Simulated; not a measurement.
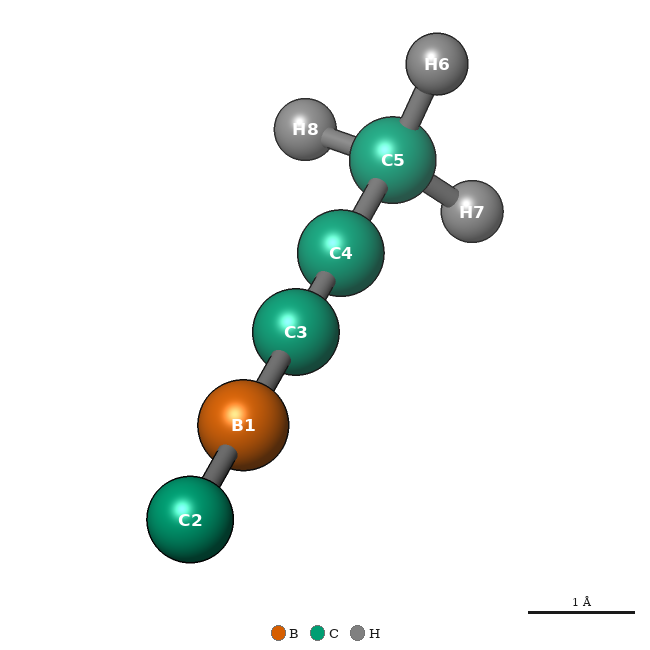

The geometry was computed by an optimisation with PBE0-D4/def2-TZVP. No frequency run is at hand to confirm it as a minimum.

Estimate the angles C2–B1–C3, B1–C3–C4, C3–C4–C5, C4–C5–H6, C4–C5–H8, H6–C5–H7, H6–C5–H8.

```
   angle  degrees
C2–B1–C3    180.0
B1–C3–C4    179.8
C3–C4–C5    179.6
C4–C5–H6    111.4
C4–C5–H8    109.0
H6–C5–H7    109.4
H6–C5–H8    107.8
```

Timing: the PBE0-D4/def2-TZVP run behind this (8 atoms in its input) took 2 min (wall time) on 2 threads of Arm Neoverse V1. The host was shared, and the program was a development build.
